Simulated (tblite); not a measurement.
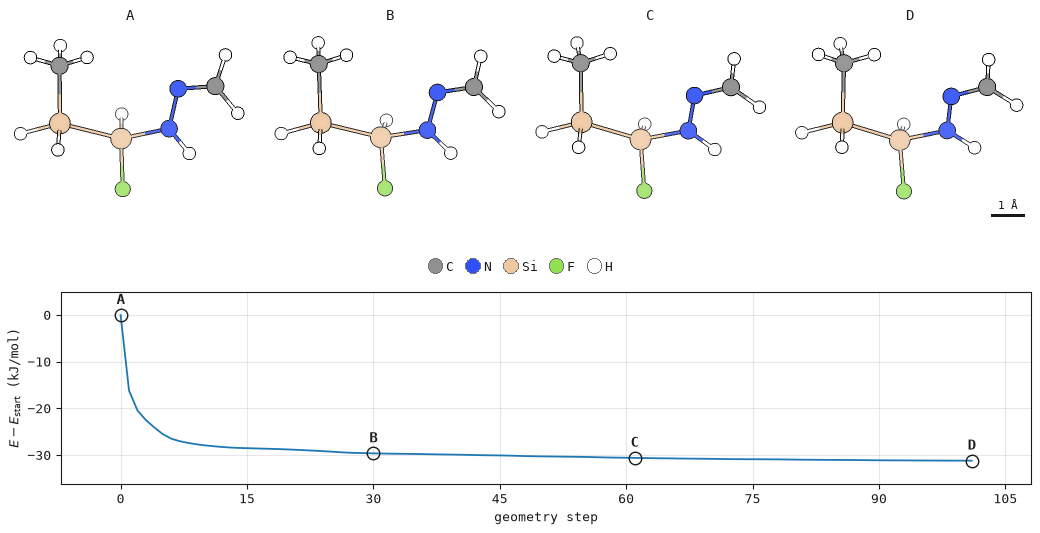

Frames of a relaxation of C₂H₉FN₂Si₂, marked on the history of the run. The picture is a ball-and-stick view, seen at a tilt.

All numbers below come from GFN2-xTB geometry optimisation, gas phase in tblite. 

Question: What happens along the run?

Answer: An H atom moves most after the best rigid fit: 0.65 Å. By element the largest moves are H 0.65 Å, N 0.39 Å, C 0.29 Å, Si 0.10 Å, F 0.08 Å. Some distances before and after: C–Si 1.851 → 1.897 Å, C–N 1.304 → 1.262 Å, C–H 1.110 → 1.075 Å, H–Si 1.503 → 1.473 Å. Among the angles between lasting bonds that change: Si–Si–H 111.3° → 122.6°, F–Si–H 108.5° → 100.2°, C–N–N 113.7° → 120.6°. Groups turn about N–Si by about 30°. Over 101 geometry steps the energy falls by 31.2 kJ/mol. From step 0 to 30: an H atom moves most (0.28 Å), energy −29.6 kJ/mol. From step 30 to 61: an H atom moves most (0.32 Å), energy −0.97 kJ/mol. From step 61 to 101: an H atom moves most (0.20 Å), energy −0.60 kJ/mol.

| step | E − E(0), kJ/mol |
| --- | --- |
| 0 | 0.00 |
| 1 | -16.17 |
| 2 | -20.42 |
| 3 | -22.49 |
| 4 | -24.07 |
| 5 | -25.49 |
| 6 | -26.47 |
| 7 | -27.01 |
| 8 | -27.38 |
| 9 | -27.68 |
| 10 | -27.91 |
| 15 | -28.51 |
| 20 | -28.79 |
| 24 | -29.14 |
| 29 | -29.57 |
| 34 | -29.72 |
| 39 | -29.87 |
| 44 | -30.04 |
| 48 | -30.20 |
| 53 | -30.33 |
| 58 | -30.51 |
| 63 | -30.65 |
| 67 | -30.74 |
| 72 | -30.84 |
| 77 | -30.89 |
| 82 | -30.99 |
| 87 | -31.05 |
| 91 | -31.11 |
| 96 | -31.16 |
| 101 | -31.19 |

Cost: the GFN2-xTB geometry optimisation behind this (16 atoms in its input) took 1.2 s (wall time) on one thread of Arm Neoverse N1, with a peak memory of 0.18 GiB. The host was shared, so the time is rough.
